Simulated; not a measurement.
# NaH/NaF: band offsets and transmission through a thin layer, part 3 of 4

Is the second crystal in NaH/NaF a barrier for electrons, for holes, or both? The lead is NaH rock salt(001) and the layer set into it NaF rock salt(001), on a common net of side 3.422 Å (+0.0 % and +3.0 % against typed lattice constants near PBE's). Layer spacings come from each crystal relaxed along the normal on that net, and the joins take the mean spacing. The first steps treat the bulk crystals alone. r2SCAN has lattice constants of its own, so the true strain differs.

r2SCAN DFT, plane waves, PAW files (the session's first sound run).

So far, slowest decay in the lead, at its filling level (Å⁻¹): step 6 (transmission through the layer, stack NaH 8 / NaF 2 …) 0.372.

## 7. T(E) of the stack, stack NaH 8 / NaF 3, barrier thickness 6.83 Å

Level of this step: r2SCAN DFT, plane waves, PAW files; ballistic transmission by layer matching, the first crystal as both leads.

System of this step: NaH (8) / NaF (3). The cell holds 22 atoms: 8 H, 11 Na and 3 F. Its edges and angles: a = 3.422 Å, b = 3.422 Å, c = 25.969 Å, α = 86.2°, β = 86.2°, γ = 90.0°. Regions: 0: NaH, 16 atoms (8 H and 8 Na); 1: NaF, 6 atoms (3 F and 3 Na). The structure's axis is c.

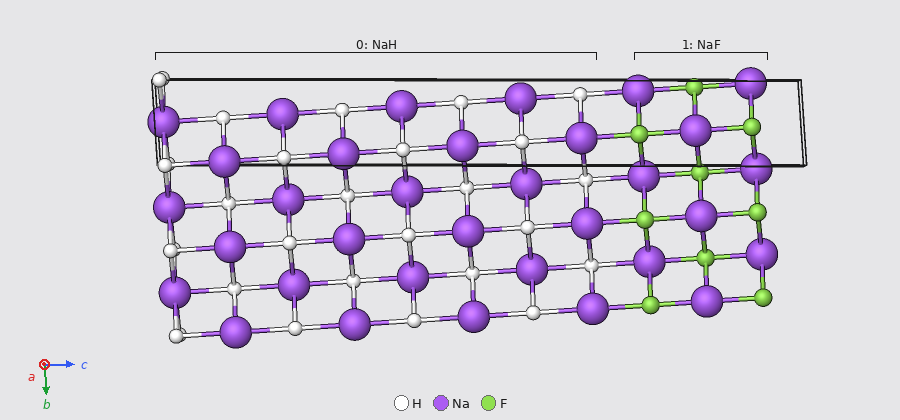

The cell of this step (hydrogen white, sodium purple, fluorine green). 1×3×1 cells are drawn. Some periodic images of atoms are drawn too.

A thicker layer on the same net, with the same lead.

The input, input.yaml:

```yaml
crystal:
  lattice:
    - [3.422, 0.0, 0.0]
    - [0.0, 3.422, 0.0]
    - [1.711, 1.711, 25.8557290683]
  atoms:
    - { symbol: H, position: [0.0, 0.0, 0.0] }
    - { symbol: Na, position: [0.5, 0.5, 0.0] }
    - { symbol: H, position: [0.4538580218, 0.4538580218, 0.0922839564] }
    - { symbol: Na, position: [-0.0461419782, -0.0461419782, 0.0922839564] }
    - { symbol: H, position: [-0.0922839564, -0.0922839564, 0.1845679127] }
    - { symbol: Na, position: [0.4077160436, 0.4077160436, 0.1845679127] }
    - { symbol: H, position: [0.3615740655, 0.3615740655, 0.2768518691] }
    - { symbol: Na, position: [-0.1384259345, -0.1384259345, 0.2768518691] }
    - { symbol: H, position: [-0.1845679127, -0.1845679127, 0.3691358254] }
    - { symbol: Na, position: [0.3154320873, 0.3154320873, 0.3691358254] }
    - { symbol: H, position: [0.2692901091, 0.2692901091, 0.4614197818] }
    - { symbol: Na, position: [-0.2307098909, -0.2307098909, 0.4614197818] }
    - { symbol: H, position: [-0.2768518691, -0.2768518691, 0.5537037381] }
    - { symbol: Na, position: [0.2231481309, 0.2231481309, 0.5537037381] }
    - { symbol: H, position: [0.1770061528, 0.1770061528, 0.6459876945] }
    - { symbol: Na, position: [-0.3229938472, -0.3229938472, 0.6459876945] }
    - { symbol: F, position: [-0.3678755321, -0.3678755321, 0.7357510642] }
    - { symbol: Na, position: [0.1321244679, 0.1321244679, 0.7357510642] }
    - { symbol: F, position: [0.0885030764, 0.0885030764, 0.8229938472] }
    - { symbol: Na, position: [-0.4114969236, -0.4114969236, 0.8229938472] }
    - { symbol: F, position: [-0.4551183151, -0.4551183151, 0.9102366303] }
    - { symbol: Na, position: [0.0448816849, 0.0448816849, 0.9102366303] }
kpoints:
  mp_grid: { grid: [8, 8, 1] }
scf:
  occupations: { method: fixed }
  max_iter: 120
hamiltonian:
  xc: r2scan
output:
  eigenvalues: true
  transmission:
    leads: [[6, 8]]
    kpoints: [[0.0, 0.0], [0.0, 0.5]]
    e_range: [-1.5, 6.4]
    de: 0.1
  write_potential: true
  write_density: true
  volumetric_format: npy
  elf: true
```

Run with:

```
dft run input.yaml --threads 4 --pin off --max-ram 8192MiB --backend cpu --events-out ev --progress --plain --runs-dir out
```

Numbers of over 12 decimals in the logs are rounded to 6 here.

The program printed:

```text
Warning: crystal.symmetry: narrowed to the stabiliser of the k-point mesh — unitary ops 16 → 4; excluded 12 operations that carry a point of the 8×8×1 mesh (shift [0, 0, 0]) off the mesh (the run samples exactly the mesh kpoints.mp_grid names, as under crystal.symmetry.detect: false, and its converged state has the mesh's symmetry, not the crystal's; ε∞, the Born charges and the force constants of a linear response (`dielectric:` by the response, `phonons.method: dfpt`) are averaged over those of the crystal's operations that the state keeps within a tolerance, where `mesh_tensors`, `unaveraged_element` or `gamma_mean_max_change_ev_ang2` stands beside them; [rest of the remark cut]
[...]
Crystal: 22 atoms, lattice volume = 302.773 Å³
Basis set: ecut = 500 eV, 7643 PW (Γ), exchange–correlation on 100×100×768 points (64 copies of the dense FFT grid, shifted against one another)
Bands: 86, of which v1, the nominal top of the filled ones, is band 64 counted from 1 (63 counted from 0)
Symmetry: 4 space group operations
k-points: 21 of 64
[...]
SCF iter   1: F=—  HF=-18944.956597 eV  |F-HF|=—  |Δ(HF+E_count)|=         —  Δρ=8.23e-3  dr2=1.12e-1  dr2_τ=8.35e-2  ethr=1.77e-3  ⟨swp⟩=4.9  Hψ=5330  notcnv=0  defer=398
[...]
SCF iter   7: F=-18945.048652 eV  HF=-18945.048652 eV  |F-HF|=9.42e-9  |Δ(HF+E_count)|=   6.99e-8  Δρ=2.73e-6  dr2=1.16e-8  dr2_τ=1.87e-9  ethr=7.81e-11  ⟨swp⟩=14.9  Hψ=9200  notcnv=0
SCF 1 converged in 7 iterations: F = -18945.048652 eV  dr2 = 1.16e-8
[...]
transmission: 12 of 72 steps passed
transmission: 20 of 72 steps passed
[...]
transmission: 72 of 72 steps passed
SCF converged after 7 iterations
Free energy (F): -18945.048652 eV
[...]
Internal energy: -18945.048652 eV  (E = F + TS)
E sigma→0 (E₀):  -18945.048652 eV
Fermi energy:    1.149308 eV
[...]
--- Band table (eV; the first three rows and the last of 21) ---
  k-point 0: bands = [... 60 lower, -0.6706, -0.0717, 0.4636, 0.8945, 5.4810, 6.4668, 6.7164, 7.7586, ... 18 higher]
  k-point 1: bands = [... 60 lower, -0.5280, 0.0391, 0.5501, 0.9443, 5.7672, 6.6438, 6.8627, 7.6591, ... 18 higher]
  k-point 2: bands = [... 60 lower, -0.1641, 0.3083, 0.7129, 0.9897, 6.4631, 6.9547, 6.9912, 7.0830, ... 18 higher]
  k-point 20: bands = [... 60 lower, 1.1034, 1.1041, 1.1490, 1.1493, 6.3856, 6.3856, 6.6115, 6.6116, ... 18 higher]
--- Transmission ---
  basis      : 121 plane waves across, 36 finite elements along
  points     : 2, as listed
[...]
channels       : 0.000000e0 a spin
[...]
slowest decay  : 0.3709 /Å at (0.0000, 0.0000)
  junction   : crystal 0 to crystal 0, 8.72 to 32.19 Å
    transmission   : 0.000000e0 a spin
[...]
```

Elapsed: 26 s, on 4 threads of Arm Neoverse V1, shared host; peak memory 1.6 GiB; 99 s of CPU time.

Numbers from this step:

| Item | Value |
| --- | --- |
| free energy | -18945.0487 eV |
| Fermi energy | 1.149 eV |
| gap on the k-mesh | 4.332 eV |
| potential step in the lower lead | 0.1 meV |

One spin. Table of transmission, mean over the listed wavevectors by energy, zero at the highest filled level on the SCF mesh:

```tsv
energy (eV)	transmission, mean over the listed wavevectors
-1.00	1.0e-3
0.00	0
1.00	0
2.00	0
3.00	0
4.00	0
5.00	7.4e-5
6.00	0.388
```

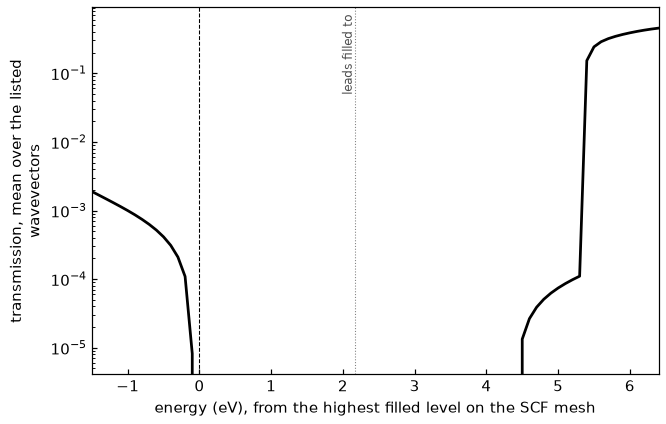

Transmission, mean over the listed wavevectors, plotted against energy.

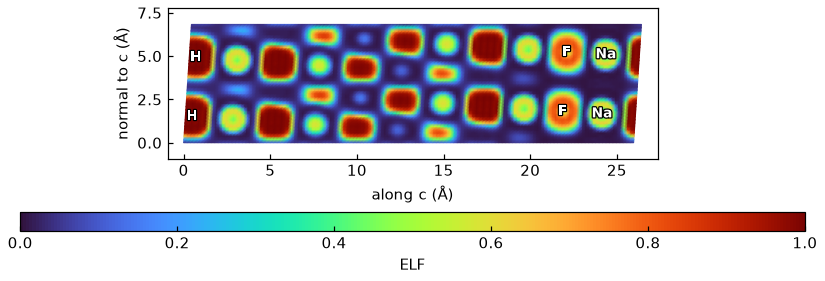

ELF in the ca plane at fractional y = 0.045, with atoms of H and F and Na within 0.2 Å of it. It is the smooth field of the valence electrons, not physical close to the nuclei. The map starts off the cell's origin, so that atoms lie inside it.

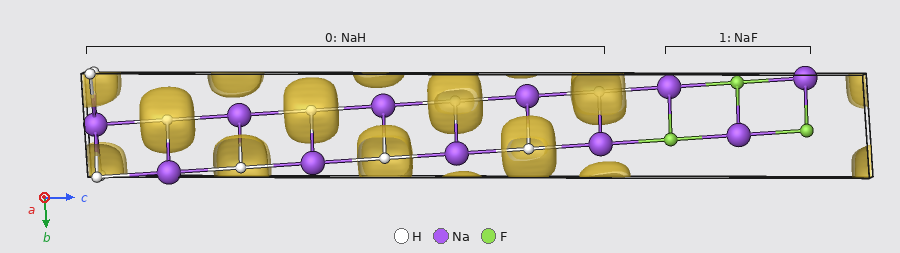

Surface of ELF = 0.85.

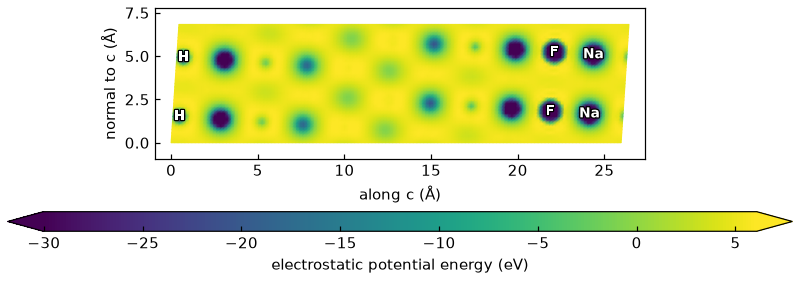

Electrostatic potential energy in the ca plane at fractional y = 0.045, with atoms of H and F and Na within 0.2 Å of it. With pseudopotentials it is smooth inside the atoms' cores, unlike the true potential. The map starts off the cell's origin, so that atoms lie inside it.

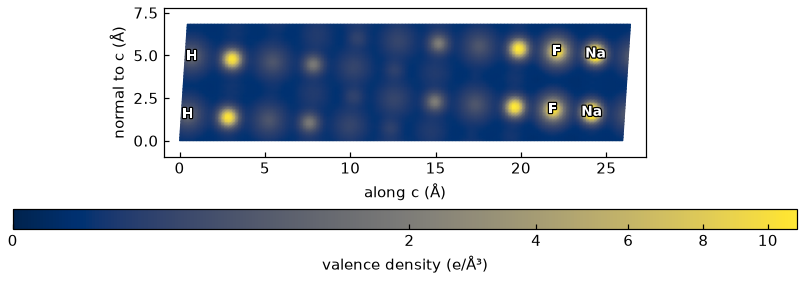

Valence density in the ca plane at fractional y = 0.045, with atoms of H and F and Na within 0.2 Å of it. It is the smooth field of the valence electrons, not physical close to the nuclei. The map starts off the cell's origin, so that atoms lie inside it. The colour scale is stretched toward low values.

At the listed wavevectors the lead's channels close after -0.10 eV and open again at +4.50 eV (grid energies). At +4.70 eV, 0.2 eV over the upper of these grid energies, the mean transmission is 3.9e-5, and at -0.30 eV it is 2.1e-4. In the worse lead the potential repeats within 0.1 meV, which the program lets pass.

## 8. T(E) of the stack, stack NaH 8 / NaF 5, barrier thickness 11.34 Å

System of this step: NaH (8) / NaF (5). The cell holds 26 atoms: 8 H, 13 Na and 5 F. Cell: a = 3.422 Å, b = 3.422 Å, c = 30.463 Å, α = 86.8°, β = 86.8°, γ = 90.0°. Regions: 0: NaH, 16 atoms (8 H and 8 Na); 1: NaF, 10 atoms (5 F and 5 Na). The structure's axis is c.

A thicker layer on the same net, with the same lead.

The input, input.yaml:

```yaml
crystal:
  lattice:
    - [3.422, 0.0, 0.0]
    - [0.0, 3.422, 0.0]
    - [1.711, 1.711, 30.3671805917]
  atoms:
    - { symbol: H, position: [0.0, 0.0, 0.0] }
    - { symbol: Na, position: [0.5, 0.5, 0.0] }
    - { symbol: H, position: [0.4607130309, 0.4607130309, 0.0785739383] }
    - { symbol: Na, position: [-0.0392869691, -0.0392869691, 0.0785739383] }
    - { symbol: H, position: [-0.0785739383, -0.0785739383, 0.1571478765] }
    - { symbol: Na, position: [0.4214260617, 0.4214260617, 0.1571478765] }
    - { symbol: H, position: [0.3821390926, 0.3821390926, 0.2357218148] }
    - { symbol: Na, position: [-0.1178609074, -0.1178609074, 0.2357218148] }
    - { symbol: H, position: [-0.1571478765, -0.1571478765, 0.314295753] }
    - { symbol: Na, position: [0.3428521235, 0.3428521235, 0.314295753] }
    - { symbol: H, position: [0.3035651544, 0.3035651544, 0.3928696913] }
    - { symbol: Na, position: [-0.1964348456, -0.1964348456, 0.3928696913] }
    - { symbol: H, position: [-0.2357218148, -0.2357218148, 0.4714436296] }
    - { symbol: Na, position: [0.2642781852, 0.2642781852, 0.4714436296] }
    - { symbol: H, position: [0.2249912161, 0.2249912161, 0.5500175678] }
    - { symbol: Na, position: [-0.2750087839, -0.2750087839, 0.5500175678] }
    - { symbol: F, position: [-0.3132226932, -0.3132226932, 0.6264453863] }
    - { symbol: Na, position: [0.1867773068, 0.1867773068, 0.6264453863] }
    - { symbol: F, position: [0.1496364574, 0.1496364574, 0.7007270851] }
    - { symbol: Na, position: [-0.3503635426, -0.3503635426, 0.7007270851] }
    - { symbol: F, position: [-0.387504392, -0.387504392, 0.7750087839] }
    - { symbol: Na, position: [0.112495608, 0.112495608, 0.7750087839] }
    - { symbol: F, position: [0.0753547587, 0.0753547587, 0.8492904827] }
    - { symbol: Na, position: [-0.4246452413, -0.4246452413, 0.8492904827] }
    - { symbol: F, position: [-0.4617860907, -0.4617860907, 0.9235721815] }
    - { symbol: Na, position: [0.0382139093, 0.0382139093, 0.9235721815] }
kpoints:
  mp_grid: { grid: [8, 8, 1] }
scf:
  occupations: { method: fixed }
  max_iter: 120
hamiltonian:
  xc: r2scan
output:
  eigenvalues: true
  transmission:
    leads: [[6, 8]]
    kpoints: [[0.0, 0.0], [0.0, 0.5]]
    e_range: [-1.5, 6.4]
    de: 0.1
  write_potential: true
  write_density: true
  volumetric_format: npy
```

The program printed:

```text
[...]
Crystal: 26 atoms, lattice volume = 355.602 Å³
Basis set: ecut = 500 eV, 9011 PW (Γ), exchange–correlation on 100×100×900 points (64 copies of the dense FFT grid, shifted against one another)
Bands: 106, of which v1, the nominal top of the filled ones, is band 80 counted from 1 (79 counted from 0)
Symmetry: 4 space group operations
k-points: 21 of 64
[...]
k-point 20: bands = [... 76 lower, 1.3667, 1.3667, 1.4120, 1.4120, 6.6484, 6.6484, 6.8745, 6.8745, ... 22 higher]
--- Transmission ---
  basis      : 121 plane waves across, 42 finite elements along
  points     : 2, as listed
[...]
channels       : 0.000000e0 a spin
[...]
slowest decay  : 0.3690 /Å at (0.0000, 0.0000)
  junction   : crystal 0 to crystal 0, 8.72 to 36.70 Å
    transmission   : 0.000000e0 a spin
[...]
[key lines of the parts left out:]
SCF converged after 7 iterations
Free energy (F): -23547.702924 eV
Fermi energy:    1.412032 eV
```

The job ended after 35 s (4 threads; peak memory 2 GiB; 2.3 min of CPU time).

At the listed wavevectors the lead's channels close after -0.10 eV and open again at +4.50 eV (grid energies). At +4.70 eV, 0.2 eV over the upper of these grid energies, the mean transmission is 1.0e-8, and at -0.30 eV it is 1.3e-6. In the worse lead the potential repeats within 0.4 meV, which the program lets pass.

(Part 3 of 4 ends here.)

[Logs are printed without paths, hosts, clocks, repeated set-up lines and the standing remarks that a program may print on its own settings, such as how far it seeks lower states.]

[Hosts, paths, dates, database ids (printed as entryN), source tags and the programs' standing remarks are cut or masked in the printed files.]
